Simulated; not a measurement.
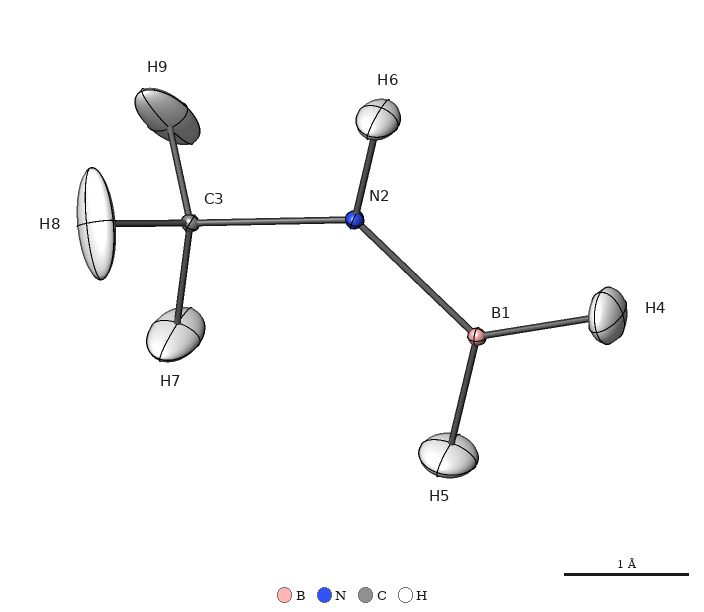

Displacement ellipsoids at the 50 % level, from the internal vibrations of the free molecule (harmonic, no overall translation or rotation; no half-axis is drawn under 0.075 Å). Vibrations computed with RKS PBE0-D4/def2-TZVP. Temperature: 400 K.

> Which atom has the largest mean-square displacement?

H8, H9, with U_eq = 0.0356 Å².

> Does H9 move more along its bond or across it?

Across it: the root-mean-square amplitude is 0.076 Å along the bond and up to 0.295 Å across, since bending and torsion are softer than stretching.

List U_eq and the three principal root-mean-square amplitudes for each kind of atom.

| atom | U_eq (Å²) | rms amplitudes (Å) |
| --- | --- | --- |
| B1 | 0.0014 | 0.024, 0.040, 0.045 |
| N2 | 0.0019 | 0.024, 0.040, 0.059 |
| C3 | 0.00085 | 0.023, 0.024, 0.038 |
| H4 | 0.0196 | 0.086, 0.140, 0.179 |
| H5 | 0.0212 | 0.081, 0.154, 0.182 |
| H6 | 0.0158 | 0.077, 0.110, 0.171 |
| H7 | 0.0303 | 0.074, 0.135, 0.259 |
| H8, H9 | 0.0355 | 0.076, 0.119, 0.295 |

Time and hardware: the PBE0-D4/def2-TZVP vibrational analysis behind this (9 atoms in its input) took 35 s (wall time) on 4 threads of Arm Neoverse V1. Launch command: `dft run in.yaml --threads 4 --pin off --events-out ev --progress --plain --max-ram 9574MiB`. The host was shared, so the time is rough. The program was a development build.
